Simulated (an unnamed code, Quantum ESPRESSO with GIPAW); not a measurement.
# ²⁹Si NMR and bond angles in amorphous Hf₃Si₈O₂₂

Amorphous hafnium silicate of composition Hf₃Si₈O₂₂, as a cell of 33 atoms that classical molecular dynamics quenched from the melt and PBE relaxed. Before the relaxation Zr was replaced by Hf. Each point is one Si atom, with its shielding from a GIPAW calculation (PBE, Quantum ESPRESSO), turned into a shift against tetramethylsilane by a line through measured crystals, and the mean angle at its bridging oxygens. All of them sit in tetrahedra with four bridging oxygens.

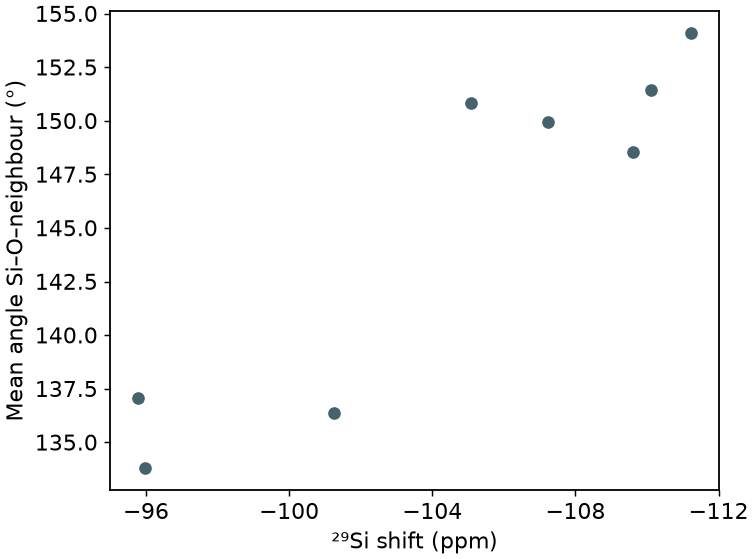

The shift falls as the angle opens, by 0.71 ppm a degree (correlation −0.92). The cell is small and was quenched fast, so the spread of its values is only roughly that of a real glass.

Measured cost of this study's runs, whether or not they are used above (PBE, Hf3Si8O22, 33 atoms, k-mesh 2×2×2), on shared hosts:

| program | run | cutoff | hardware | wall time |
| --- | --- | --- | --- | --- |
| unnamed code | cell relaxation | 420 eV | 4 threads of Arm Neoverse V1 | 2.5 min |
| unnamed code | SCF and fields at the nuclei | 420 eV | 4 threads of Arm Neoverse V1 | 22 s |

Each time is that of one step. Some steps read the files of earlier runs, which need not all be listed here.

[This study's Quantum ESPRESSO runs used a patched development version (8.0dev).]
